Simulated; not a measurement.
## Run report: WH₂Cl₄, molecular dynamics (part 1 of 4)

WH₂Cl₄, computed with RKS r2SCANh/def2-SVP.

It belongs to a series of runs on one base structure; here: dynamics from the start. Figures and captions count atoms from 1; the log counts them from 0 in places.

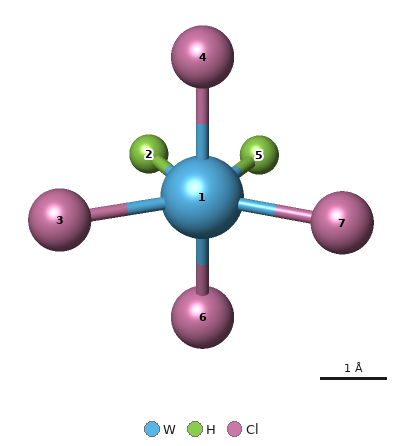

*The input geometry (ball-and-stick view, seen at a tilt; atoms are numbered from 1 in the order of the input). Sticks mark near contacts.*

Input file:
```yaml
crystal:
  periodic: [false, false, false]
  atoms:
    - { symbol: W, position_ang: [0.289465, 0.0, -0.289465] }
    - { symbol: H, position_ang: [-0.125674, 0.0, 1.325056] }
    - { symbol: Cl, position_ang: [2.39911, 0.0, 0.667334] }
    - { symbol: Cl, position_ang: [0.049744, 2.244572, -0.049744] }
    - { symbol: H, position_ang: [-1.325056, 0.0, 0.125674] }
    - { symbol: Cl, position_ang: [0.049744, -2.244572, -0.049744] }
    - { symbol: Cl, position_ang: [-0.667334, 0.0, -2.39911] }
basis:
  gaussian: { orbitals: def2-SVP }
hamiltonian:
  xc: r2scanh
md:
  timestep: 0.5
  n_steps: 100
  ensemble: nve
  temperature: 300.0
  initial_velocities: maxwell_boltzmann
  seed: 515253
```

Hardware: 4 threads of Arm Neoverse V2, 24 GiB of memory available, shared host.

Launched with:
```bash
dft run input.yaml --threads 4 --pin off --max-ram 5120MiB --backend cpu --events-out ev --progress --plain --runs-dir out
```

Output:
```
Engine: dft, aarch64-unknown-linux-gnu
Functional definition: r2SCANh
  parameter a = 0.1
  parameter k0 = 0.174
  parameter k1 = 0.065
  parameter a1 = 4.9479
  exchange = (1 - a)*r2scan_x(k0 = k0, k1 = k1, a1 = a1) + a*exact_x
  correlation = r2scan_c
1152 factors; integrals over basis functions are off by at most 1.3e-4 eV
mean field evaluation 1: about -51932.3220 eV, gradient 2.8e1 eV
mean field evaluation 2: about -51915.5828 eV, gradient 9.2e1 eV
mean field evaluation 4: about -51934.1657 eV, gradient 3.1e0 eV
mean field evaluation 8: about -51934.2130 eV, gradient 2.0e-1 eV
mean field evaluation 16: about -51934.2131 eV, gradient 5.8e-5 eV
mean field -51934.21309294 eV, -1908.5471288915 hartree, gradient 5.7e-5 eV, S^2 0.000000; 0 other end points of the search recorded, 0 dependent functions left out
the calculation of the forces begins
reference -51934.21311317 eV, -1908.5471296349 hartree; 42, 42 occupied and 72, 72 virtual orbitals, 1152 factors
md step     0: t =     0.00 fs  T =   300.0 K  F+E_penalty+E_count = -51934.21309294 eV  E_kin = 0.193890 eV  conserved = -51934.01920294 eV  (30 SCF iters)
these checks for a lower state are left out or cut short: starts, cluster_reference, orbital_swaps, neighbouring_geometries, increment
1152 factors; integrals over basis functions are off by at most 1.3e-4 eV
mean field -51934.21215110 eV, -1908.5470942794 hartree, gradient 2.4e-5 eV, S^2 0.000000; 0 other end points of the search recorded, 0 dependent functions left out
the calculation of the forces begins
reference -51934.21217130 eV, -1908.5470950221 hartree; 42, 42 occupied and 72, 72 virtual orbitals, 1152 factors
md step     1: t =     0.50 fs  T =   298.6 K  F+E_penalty+E_count = -51934.21215110 eV  E_kin = 0.192959 eV  conserved = -51934.01919203 eV  (34 SCF iters)
[... from here on the SCF iterations and repeated set-up lines of each step are left out, up to the last step ...]
md step     2: t =     1.00 fs  T =   294.7 K  F+E_penalty+E_count = -51934.20960417 eV  E_kin = 0.190433 eV  conserved = -51934.01917079 eV  (34 SCF iters)
md step     3: t =     1.50 fs  T =   288.8 K  F+E_penalty+E_count = -51934.20577414 eV  E_kin = 0.186631 eV  conserved = -51934.01914313 eV  (34 SCF iters)
md step     4: t =     2.00 fs  T =   281.6 K  F+E_penalty+E_count = -51934.20108924 eV  E_kin = 0.181976 eV  conserved = -51934.01911315 eV  (34 SCF iters)
md step     5: t =     2.50 fs  T =   273.8 K  F+E_penalty+E_count = -51934.19601925 eV  E_kin = 0.176934 eV  conserved = -51934.01908479 eV  (34 SCF iters)
md step     6: t =     3.00 fs  T =   266.1 K  F+E_penalty+E_count = -51934.19101396 eV  E_kin = 0.171953 eV  conserved = -51934.01906088 eV  (35 SCF iters)
md step     7: t =     3.50 fs  T =   259.0 K  F+E_penalty+E_count = -51934.18645322 eV  E_kin = 0.167409 eV  conserved = -51934.01904385 eV  (35 SCF iters)
md step     8: t =     4.00 fs  T =   253.1 K  F+E_penalty+E_count = -51934.18260876 eV  E_kin = 0.163574 eV  conserved = -51934.01903506 eV  (35 SCF iters)
md step     9: t =     4.50 fs  T =   248.5 K  F+E_penalty+E_count = -51934.17962156 eV  E_kin = 0.160587 eV  conserved = -51934.01903503 eV  (35 SCF iters)
md step    10: t =     5.00 fs  T =   245.2 K  F+E_penalty+E_count = -51934.17749379 eV  E_kin = 0.158450 eV  conserved = -51934.01904331 eV  (35 SCF iters)
md step    11: t =     5.50 fs  T =   243.0 K  F+E_penalty+E_count = -51934.17609554 eV  E_kin = 0.157037 eV  conserved = -51934.01905865 eV  (35 SCF iters)
md step    12: t =     6.00 fs  T =   241.5 K  F+E_penalty+E_count = -51934.17518556 eV  E_kin = 0.156107 eV  conserved = -51934.01907879 eV  (34 SCF iters)
md step    13: t =     6.50 fs  T =   240.4 K  F+E_penalty+E_count = -51934.17444627 eV  E_kin = 0.155345 eV  conserved = -51934.01910116 eV  (34 SCF iters)
md step    14: t =     7.00 fs  T =   238.9 K  F+E_penalty+E_count = -51934.17352923 eV  E_kin = 0.154407 eV  conserved = -51934.01912218 eV  (34 SCF iters)
md step    15: t =     7.50 fs  T =   236.7 K  F+E_penalty+E_count = -51934.17211075 eV  E_kin = 0.152973 eV  conserved = -51934.01913813 eV  (34 SCF iters)
md step    16: t =     8.00 fs  T =   233.3 K  F+E_penalty+E_count = -51934.16995011 eV  E_kin = 0.150804 eV  conserved = -51934.01914572 eV  (34 SCF iters)
md step    17: t =     8.50 fs  T =   228.7 K  F+E_penalty+E_count = -51934.16694227 eV  E_kin = 0.147800 eV  conserved = -51934.01914241 eV  (31 SCF iters)
md step    18: t =     9.00 fs  T =   222.8 K  F+E_penalty+E_count = -51934.16315516 eV  E_kin = 0.144028 eV  conserved = -51934.01912731 eV  (34 SCF iters)
md step    19: t =     9.50 fs  T =   216.2 K  F+E_penalty+E_count = -51934.15884025 eV  E_kin = 0.139738 eV  conserved = -51934.01910207 eV  (34 SCF iters)
md step    20: t =    10.00 fs  T =   209.4 K  F+E_penalty+E_count = -51934.15440685 eV  E_kin = 0.135336 eV  conserved = -51934.01907050 eV  (34 SCF iters)
md step    21: t =    10.50 fs  T =   203.2 K  F+E_penalty+E_count = -51934.15036001 eV  E_kin = 0.131322 eV  conserved = -51934.01903844 eV  (34 SCF iters)
md step    22: t =    11.00 fs  T =   198.4 K  F+E_penalty+E_count = -51934.14720849 eV  E_kin = 0.128196 eV  conserved = -51934.01901253 eV  (34 SCF iters)
md step    23: t =    11.50 fs  T =   195.5 K  F+E_penalty+E_count = -51934.14536127 eV  E_kin = 0.126363 eV  conserved = -51934.01899864 eV  (36 SCF iters)
md step    24: t =    12.00 fs  T =   195.0 K  F+E_penalty+E_count = -51934.14503671 eV  E_kin = 0.126036 eV  conserved = -51934.01900028 eV  (36 SCF iters)
md step    25: t =    12.50 fs  T =   196.8 K  F+E_penalty+E_count = -51934.14620861 eV  E_kin = 0.127191 eV  conserved = -51934.01901755 eV  (36 SCF iters)
md step    26: t =    13.00 fs  T =   200.5 K  F+E_penalty+E_count = -51934.14860432 eV  E_kin = 0.129557 eV  conserved = -51934.01904716 eV  (34 SCF iters)
md step    27: t =    13.50 fs  T =   205.3 K  F+E_penalty+E_count = -51934.15175594 eV  E_kin = 0.132673 eV  conserved = -51934.01908326 eV  (34 SCF iters)
md step    28: t =    14.00 fs  T =   210.4 K  F+E_penalty+E_count = -51934.15509092 eV  E_kin = 0.135972 eV  conserved = -51934.01911905 eV  (34 SCF iters)
md step    29: t =    14.50 fs  T =   214.9 K  F+E_penalty+E_count = -51934.15803831 eV  E_kin = 0.138890 eV  conserved = -51934.01914827 eV  (34 SCF iters)
md step    30: t =    15.00 fs  T =   218.1 K  F+E_penalty+E_count = -51934.16012633 eV  E_kin = 0.140960 eV  conserved = -51934.01916669 eV  (34 SCF iters)
md step    31: t =    15.50 fs  T =   219.5 K  F+E_penalty+E_count = -51934.16105084 eV  E_kin = 0.141878 eV  conserved = -51934.01917244 eV  (34 SCF iters)
md step    32: t =    16.00 fs  T =   219.0 K  F+E_penalty+E_count = -51934.16070665 eV  E_kin = 0.141541 eV  conserved = -51934.01916607 eV  (34 SCF iters)
md step    33: t =    16.50 fs  T =   216.7 K  F+E_penalty+E_count = -51934.15918145 eV  E_kin = 0.140032 eV  conserved = -51934.01914981 eV  (34 SCF iters)
md step    34: t =    17.00 fs  T =   212.9 K  F+E_penalty+E_count = -51934.15672124 eV  E_kin = 0.137594 eV  conserved = -51934.01912710 eV  (34 SCF iters)
md step    35: t =    17.50 fs  T =   208.2 K  F+E_penalty+E_count = -51934.15367777 eV  E_kin = 0.134576 eV  conserved = -51934.01910184 eV  (34 SCF iters)
md step    36: t =    18.00 fs  T =   203.3 K  F+E_penalty+E_count = -51934.15044874 eV  E_kin = 0.131371 eV  conserved = -51934.01907730 eV  (30 SCF iters)
md step    37: t =    18.50 fs  T =   198.6 K  F+E_penalty+E_count = -51934.14742170 eV  E_kin = 0.128365 eV  conserved = -51934.01905663 eV  (34 SCF iters)
md step    38: t =    19.00 fs  T =   194.8 K  F+E_penalty+E_count = -51934.14492473 eV  E_kin = 0.125883 eV  conserved = -51934.01904212 eV  (34 SCF iters)
md step    39: t =    19.50 fs  T =   192.1 K  F+E_penalty+E_count = -51934.14318934 eV  E_kin = 0.124154 eV  conserved = -51934.01903519 eV  (35 SCF iters)
md step    40: t =    20.00 fs  T =   190.8 K  F+E_penalty+E_count = -51934.14232640 eV  E_kin = 0.123290 eV  conserved = -51934.01903650 eV  (35 SCF iters)
md step    41: t =    20.50 fs  T =   190.7 K  F+E_penalty+E_count = -51934.14231538 eV  E_kin = 0.123269 eV  conserved = -51934.01904589 eV  (34 SCF iters)
md step    42: t =    21.00 fs  T =   191.8 K  F+E_penalty+E_count = -51934.14300702 eV  E_kin = 0.123945 eV  conserved = -51934.01906240 eV  (35 SCF iters)
md step    43: t =    21.50 fs  T =   193.5 K  F+E_penalty+E_count = -51934.14413943 eV  E_kin = 0.125055 eV  conserved = -51934.01908429 eV  (34 SCF iters)
md step    44: t =    22.00 fs  T =   195.4 K  F+E_penalty+E_count = -51934.14536686 eV  E_kin = 0.126258 eV  conserved = -51934.01910878 eV  (34 SCF iters)
md step    45: t =    22.50 fs  T =   196.8 K  F+E_penalty+E_count = -51934.14630209 eV  E_kin = 0.127169 eV  conserved = -51934.01913304 eV  (34 SCF iters)
md step    46: t =    23.00 fs  T =   197.1 K  F+E_penalty+E_count = -51934.14656708 eV  E_kin = 0.127414 eV  conserved = -51934.01915327 eV  (34 SCF iters)
md step    47: t =    23.50 fs  T =   196.0 K  F+E_penalty+E_count = -51934.14585135 eV  E_kin = 0.126686 eV  conserved = -51934.01916585 eV  (34 SCF iters)
md step    48: t =    24.00 fs  T =   193.1 K  F+E_penalty+E_count = -51934.14396862 eV  E_kin = 0.124801 eV  conserved = -51934.01916776 eV  (34 SCF iters)
md step    49: t =    24.50 fs  T =   188.4 K  F+E_penalty+E_count = -51934.14090272 eV  E_kin = 0.121745 eV  conserved = -51934.01915741 eV  (34 SCF iters)
md step    50: t =    25.00 fs  T =   182.1 K  F+E_penalty+E_count = -51934.13683124 eV  E_kin = 0.117696 eV  conserved = -51934.01913520 eV  (34 SCF iters)
md step    51: t =    25.50 fs  T =   174.9 K  F+E_penalty+E_count = -51934.13211666 eV  E_kin = 0.113013 eV  conserved = -51934.01910396 eV  (34 SCF iters)
md step    52: t =    26.00 fs  T =   167.4 K  F+E_penalty+E_count = -51934.12725956 eV  E_kin = 0.108191 eV  conserved = -51934.01906898 eV  (34 SCF iters)
md step    53: t =    26.50 fs  T =   160.6 K  F+E_penalty+E_count = -51934.12281635 eV  E_kin = 0.103780 eV  conserved = -51934.01903678 eV  (34 SCF iters)
md step    54: t =    27.00 fs  T =   155.2 K  F+E_penalty+E_count = -51934.11929629 eV  E_kin = 0.100282 eV  conserved = -51934.01901392 eV  (30 SCF iters)
md step    55: t =    27.50 fs  T =   151.7 K  F+E_penalty+E_count = -51934.11705943 eV  E_kin = 0.098054 eV  conserved = -51934.01900513 eV  (34 SCF iters)
md step    56: t =    28.00 fs  T =   150.4 K  F+E_penalty+E_count = -51934.11624238 eV  E_kin = 0.097230 eV  conserved = -51934.01901245 eV  (34 SCF iters)
md step    57: t =    28.50 fs  T =   151.2 K  F+E_penalty+E_count = -51934.11673045 eV  E_kin = 0.097697 eV  conserved = -51934.01903385 eV  (34 SCF iters)
md step    58: t =    29.00 fs  T =   153.4 K  F+E_penalty+E_count = -51934.11818689 eV  E_kin = 0.099122 eV  conserved = -51934.01906442 eV  (35 SCF iters)
md step    59: t =    29.50 fs  T =   156.3 K  F+E_penalty+E_count = -51934.12012905 eV  E_kin = 0.101032 eV  conserved = -51934.01909747 eV  (35 SCF iters)
md step    60: t =    30.00 fs  T =   159.2 K  F+E_penalty+E_count = -51934.12203190 eV  E_kin = 0.102906 eV  conserved = -51934.01912635 eV  (35 SCF iters)
md step    61: t =    30.50 fs  T =   161.4 K  F+E_penalty+E_count = -51934.12343222 eV  E_kin = 0.104286 eV  conserved = -51934.01914588 eV  (35 SCF iters)
md step    62: t =    31.00 fs  T =   162.2 K  F+E_penalty+E_count = -51934.12401057 eV  E_kin = 0.104857 eV  conserved = -51934.01915328 eV  (35 SCF iters)
md step    63: t =    31.50 fs  T =   161.7 K  F+E_penalty+E_count = -51934.12363680 eV  E_kin = 0.104488 eV  conserved = -51934.01914830 eV  (35 SCF iters)
md step    64: t =    32.00 fs  T =   159.7 K  F+E_penalty+E_count = -51934.12237605 eV  E_kin = 0.103243 eV  conserved = -51934.01913290 eV  (35 SCF iters)
md step    65: t =    32.50 fs  T =   156.8 K  F+E_penalty+E_count = -51934.12046063 eV  E_kin = 0.101350 eV  conserved = -51934.01911027 eV  (35 SCF iters)
md step    66: t =    33.00 fs  T =   153.4 K  F+E_penalty+E_count = -51934.11823957 eV  E_kin = 0.099155 eV  conserved = -51934.01908439 eV  (34 SCF iters)
md step    67: t =    33.50 fs  T =   150.2 K  F+E_penalty+E_count = -51934.11611685 eV  E_kin = 0.097058 eV  conserved = -51934.01905915 eV  (34 SCF iters)
md step    68: t =    34.00 fs  T =   147.7 K  F+E_penalty+E_count = -51934.11448972 eV  E_kin = 0.095452 eV  conserved = -51934.01903808 eV  (34 SCF iters)
md step    69: t =    34.50 fs  T =   146.5 K  F+E_penalty+E_count = -51934.11369357 eV  E_kin = 0.094670 eV  conserved = -51934.01902351 eV  (35 SCF iters)
md step    70: t =    35.00 fs  T =   146.9 K  F+E_penalty+E_count = -51934.11396018 eV  E_kin = 0.094943 eV  conserved = -51934.01901736 eV  (36 SCF iters)
md step    71: t =    35.50 fs  T =   149.1 K  F+E_penalty+E_count = -51934.11538837 eV  E_kin = 0.096368 eV  conserved = -51934.01902034 eV  (36 SCF iters)
md step    72: t =    36.00 fs  T =   153.0 K  F+E_penalty+E_count = -51934.11793115 eV  E_kin = 0.098899 eV  conserved = -51934.01903254 eV  (31 SCF iters)
md step    73: t =    36.50 fs  T =   158.4 K  F+E_penalty+E_count = -51934.12139647 eV  E_kin = 0.102344 eV  conserved = -51934.01905267 eV  (35 SCF iters)
md step    74: t =    37.00 fs  T =   164.6 K  F+E_penalty+E_count = -51934.12546448 eV  E_kin = 0.106386 eV  conserved = -51934.01907889 eV  (34 SCF iters)
md step    75: t =    37.50 fs  T =   171.1 K  F+E_penalty+E_count = -51934.12971856 eV  E_kin = 0.110610 eV  conserved = -51934.01910869 eV  (34 SCF iters)
md step    76: t =    38.00 fs  T =   177.2 K  F+E_penalty+E_count = -51934.13368921 eV  E_kin = 0.114551 eV  conserved = -51934.01913848 eV  (34 SCF iters)
md step    77: t =    38.50 fs  T =   182.2 K  F+E_penalty+E_count = -51934.13691032 eV  E_kin = 0.117746 eV  conserved = -51934.01916437 eV  (34 SCF iters)
md step    78: t =    39.00 fs  T =   185.4 K  F+E_penalty+E_count = -51934.13898134 eV  E_kin = 0.119799 eV  conserved = -51934.01918243 eV  (34 SCF iters)
md step    79: t =    39.50 fs  T =   186.4 K  F+E_penalty+E_count = -51934.13962889 eV  E_kin = 0.120440 eV  conserved = -51934.01918938 eV  (34 SCF iters)
md step    80: t =    40.00 fs  T =   185.0 K  F+E_penalty+E_count = -51934.13875727 eV  E_kin = 0.119574 eV  conserved = -51934.01918330 eV  (34 SCF iters)
md step    81: t =    40.50 fs  T =   181.5 K  F+E_penalty+E_count = -51934.13647642 eV  E_kin = 0.117312 eV  conserved = -51934.01916442 eV  (34 SCF iters)
md step    82: t =    41.00 fs  T =   176.3 K  F+E_penalty+E_count = -51934.13309605 eV  E_kin = 0.113961 eV  conserved = -51934.01913551 eV  (34 SCF iters)
md step    83: t =    41.50 fs  T =   170.2 K  F+E_penalty+E_count = -51934.12908057 eV  E_kin = 0.109979 eV  conserved = -51934.01910170 eV  (34 SCF iters)
md step    84: t =    42.00 fs  T =   163.9 K  F+E_penalty+E_count = -51934.12496761 eV  E_kin = 0.105898 eV  conserved = -51934.01906965 eV  (34 SCF iters)
md step    85: t =    42.50 fs  T =   158.2 K  F+E_penalty+E_count = -51934.12126397 eV  E_kin = 0.102218 eV  conserved = -51934.01904604 eV  (34 SCF iters)
md step    86: t =    43.00 fs  T =   153.7 K  F+E_penalty+E_count = -51934.11834186 eV  E_kin = 0.099306 eV  conserved = -51934.01903585 eV  (35 SCF iters)
md step    87: t =    43.50 fs  T =   150.6 K  F+E_penalty+E_count = -51934.11636158 eV  E_kin = 0.097321 eV  conserved = -51934.01904104 eV  (35 SCF iters)
md step    88: t =    44.00 fs  T =   148.8 K  F+E_penalty+E_count = -51934.11524148 eV  E_kin = 0.096182 eV  conserved = -51934.01905994 eV  (34 SCF iters)
md step    89: t =    44.50 fs  T =   147.9 K  F+E_penalty+E_count = -51934.11468345 eV  E_kin = 0.095596 eV  conserved = -51934.01908779 eV  (34 SCF iters)
md step    90: t =    45.00 fs  T =   147.2 K  F+E_penalty+E_count = -51934.11424654 eV  E_kin = 0.095128 eV  conserved = -51934.01911806 eV  (35 SCF iters)
md step    91: t =    45.50 fs  T =   145.9 K  F+E_penalty+E_count = -51934.11344808 eV  E_kin = 0.094304 eV  conserved = -51934.01914413 eV  (30 SCF iters)
md step    92: t =    46.00 fs  T =   143.4 K  F+E_penalty+E_count = -51934.11186684 eV  E_kin = 0.092706 eV  conserved = -51934.01916100 eV  (34 SCF iters)
md step    93: t =    46.50 fs  T =   139.3 K  F+E_penalty+E_count = -51934.10922423 eV  E_kin = 0.090059 eV  conserved = -51934.01916566 eV  (35 SCF iters)
md step    94: t =    47.00 fs  T =   133.5 K  F+E_penalty+E_count = -51934.10543108 eV  E_kin = 0.086273 eV  conserved = -51934.01915790 eV  (34 SCF iters)
md step    95: t =    47.50 fs  T =   126.0 K  F+E_penalty+E_count = -51934.10059463 eV  E_kin = 0.081455 eV  conserved = -51934.01913948 eV  (34 SCF iters)
md step    96: t =    48.00 fs  T =   117.4 K  F+E_penalty+E_count = -51934.09499254 eV  E_kin = 0.075879 eV  conserved = -51934.01911360 eV  (34 SCF iters)
md step    97: t =    48.50 fs  T =   108.2 K  F+E_penalty+E_count = -51934.08902371 eV  E_kin = 0.069940 eV  conserved = -51934.01908413 eV  (34 SCF iters)
md step    98: t =    49.00 fs  T =    99.2 K  F+E_penalty+E_count = -51934.08314790 eV  E_kin = 0.064093 eV  conserved = -51934.01905504 eV  (34 SCF iters)
md step    99: t =    49.50 fs  T =    91.0 K  F+E_penalty+E_count = -51934.07782372 eV  E_kin = 0.058794 eV  conserved = -51934.01902956 eV  (34 SCF iters)
these checks for a lower state are left out or cut short: starts, cluster_reference, orbital_swaps, neighbouring_geometries, increment
1152 factors; integrals over basis functions are off by at most 1.2e-4 eV
mean field -51934.07345407 eV, -1908.5419972577 hartree, gradient 2.2e-5 eV, S^2 0.000000; 0 other end points of the search recorded, 0 dependent functions left out
the calculation of the forces begins
reference -51934.07347400 eV, -1908.5419979902 hartree; 42, 42 occupied and 72, 72 virtual orbitals, 1152 factors
1152 factors; integrals over basis functions are off by at most 1.2e-4 eV
mean field -51934.07345407 eV, -1908.5419972577 hartree, gradient 2.2e-5 eV, S^2 0.000000; 1 other end points of the search recorded, 0 dependent functions left out
the calculation of the forces begins
reference -51934.07347400 eV, -1908.5419979902 hartree; 42, 42 occupied and 72, 72 virtual orbitals, 1152 factors
md step   100: t =    50.00 fs  T =    84.2 K  F+E_penalty+E_count = -51934.07345407 eV  E_kin = 0.054444 eV  conserved = -51934.01901048 eV  (31 SCF iters)
```

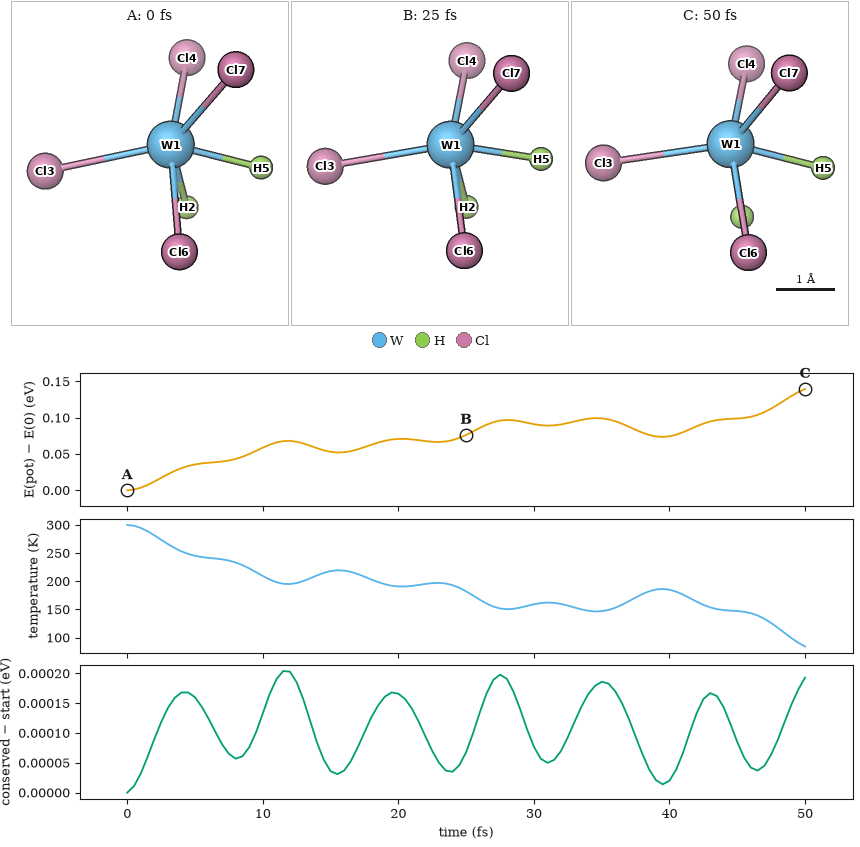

*Frames of the molecular dynamics (ball-and-stick, seen at a tilt) above the curves, on which the letters mark them.*

The trajectory kept here has 101 frames over 50 fs. The temperature starts at 300 K, ranges from 84 to 300 K and averages 153 K over the second half. The potential energy ends 0.140 eV above its first value. The conserved quantity stays within 0.0002 eV. After an unweighted best fit of the last frame on the first, the root-mean-square displacement is 0.15 Å.

Run time: the r2SCANh/def2-SVP dynamics run behind this (7 atoms in its input) took 6.8 min on 4 threads of Arm Neoverse V2. The machine was shared, and the program was a development build.
